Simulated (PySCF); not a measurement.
# CCSD(T)/STO-6G run of BH2I (SMILES [H]B([H])I)

Aim: the vertical singlet–triplet gap of BH2I at CCSD(T)/STO-6G, from 2 runs. Input form: a Python script.

Program for the calculation: PySCF 2.14.0.

2 further runs of the same task are left out: 2 set aside as unsound or not needed.

## 1. The molecule

BH2I: 4 atoms, total charge 0, spin state singlet. SMILES: `[H]B([H])I`. The coordinates come from a GFN2-xTB relaxation.

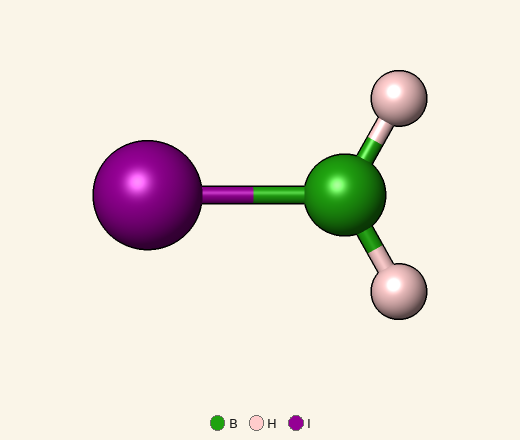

The structure, seen from a chosen angle (boron green, hydrogen pink, iodine purple).

## 2. The energy at CCSD(T)/STO-6G

input.py reads:

```python
# BH2I
from pyscf import gto, scf, cc

system = gto.Mole()
system.atom = [
    ('B', (0.120270, 0.200400, 0.009210)),
    ('H', (1.285620, 0.164580, 0.040540)),
    ('H', (-0.456840, 1.213900, 0.007680)),
    ('I', (-0.949040, -1.578880, -0.057440)),
]
system.basis = 'sto-6g'
system.max_memory = 1860
system.spin = 0
system.charge = 0
system.verbose = 3
system.build()

mf = scf.RHF(system)
mf.conv_tol = 1e-10
mf.kernel()
if not mf.converged:
    mf = mf.newton().run(mf.mo_coeff, mf.mo_occ)

mycc = cc.CCSD(mf, frozen=19)
mycc.kernel()
e_t = mycc.ccsd_t()
e_final = mycc.e_tot + e_t
print(f'total energy: {e_final:.8f} hartree')
```

Command:

```
$ OMP_NUM_THREADS=1 python input.py
```

What it wrote:

```text
converged SCF energy = -6911.419401841
E(CCSD) = -6911.479546332273  E_corr = -0.06014449127727602
CCSD(T) correction = -0.0013897091780134
total energy: -6911.48093604 hartree
```

Wall time 2.4 s (1 thread of Arm Neoverse V1, shared host); peak memory 0.11 GiB.

## 3. The triplet at the same level

calc.py reads:

```python
from pyscf import gto, scf, cc

mol = gto.M(
    atom='''
B      0.227277     0.378701     0.017404
H      2.429470     0.311011     0.076609
H     -0.863302     2.293939     0.014513
I     -1.793426    -2.983651    -0.108546
''',
    basis='sto-6g',
    verbose=4,
    unit='bohr',
    max_memory=1860,
    spin=2,
)

mf = scf.UHF(mol)
mf.conv_tol = 1e-10
mf.kernel()
if not mf.converged:
    mf = mf.newton().run(mf.mo_coeff, mf.mo_occ)

mycc = cc.CCSD(mf, frozen=19)
mycc.kernel()
e_t = mycc.ccsd_t()
energy = mycc.e_tot + e_t
print('E(%s) = %.9f' % ('CCSD(T)', energy))
```

Command:

```
$ OMP_NUM_THREADS=1 python calc.py
```

What it wrote:

```text
PySCF version 2.14.0

[INPUT] num. atoms = 4
[INPUT] num. electrons = 60
[INPUT] charge = 0
[INPUT] spin (= nelec alpha-beta = 2S) = 2
[INPUT] symmetry False subgroup None
[INPUT] Mole.unit = bohr
[INPUT] Symbol           X                Y                Z      unit          X                Y                Z       unit  Magmom
[INPUT]  1 B      0.120269808966   0.200399938953   0.009209800179 AA    0.227277000000   0.378701000000   0.017404000000 Bohr   0.0
[INPUT]  2 H      1.285620158614   0.164579933545   0.040539736951 AA    2.429470000000   0.311011000000   0.076609000000 Bohr   0.0
[INPUT]  3 H     -0.456839744542   1.213900242041   0.007679948862 AA   -0.863302000000   2.293939000000   0.014513000000 Bohr   0.0
[INPUT]  4 I     -0.949040168671  -1.578880114539  -0.057440069537 AA   -1.793426000000  -2.983651000000  -0.108546000000 Bohr   0.0

[... 27 lines left out ...]
WARN: HOMO -0.0473663789699493 >= LUMO -0.477903803030571
[... 54 lines left out ...]
converged SCF energy = -6911.24536018157  <S^2> = 2.0091636  2S+1 = 3.0061029
[... 12 lines left out ...]
Init t2, MP2 energy = -0.0333680740835292
[... 13 lines left out ...]
UCCSD converged
[... 2 lines left out ...]
E(CCSD(T)) = -6911.297426733
```

Run time: 2.5 s. Hardware: 1 thread of Arm Neoverse V1, shared host; peak memory 0.12 GiB.

## 4. Summary of results

Level: CCSD(T)/STO-6G, 19 core orbitals frozen.

| quantity | value |
| --- | --- |
| singlet: total energy | -6911.48094 Eh |
| singlet: dipole moment (Hartree–Fock density) | 1.24 D |
| singlet: HOMO energy (Hartree–Fock orbitals) | -7.88 eV |
| singlet: LUMO energy (Hartree–Fock orbitals) | 5.50 eV |
| singlet: HOMO–LUMO gap (Hartree–Fock orbitals) | 13.39 eV |
| singlet: correlation energy (19 core orbitals frozen) | -61.5 mEh |
| singlet: (T) correction | -1.39 mEh |
| singlet: T1 diagnostic | 0.014 |
| triplet: total energy | -6911.29743 Eh |
| triplet: dipole moment (Hartree–Fock density) | 4.22 D |
| triplet: HOMO energy (Hartree–Fock orbitals) (highest over α and β) | -4.17 eV |
| triplet: LUMO energy (Hartree–Fock orbitals) (lowest over α and β) | -0.50 eV |
| triplet: correlation energy (19 core orbitals frozen) | -52.1 mEh |
| triplet: (T) correction | -0.51 mEh |
| triplet: ⟨S²⟩ of the reference determinant | 2.009 |
| triplet: T1 diagnostic | 0.015 |
| vertical energy of the triplet above the singlet | 4.994 eV |

**Reading.** At this shape the triplet lies 4.99 eV (115 kcal/mol) above the singlet. In a minimal basis such a difference can be off by several eV, whatever the method. The triples (singlet) make up 2.3 % of the correlation energy. Relativity is left out (singlet) although the molecule holds a heavy atom. Mulliken charges (triplet) of the mean-field density run from -0.22 on B1 to +0.40 on I4. The triples (triplet) make up 1.0 % of the correlation energy.
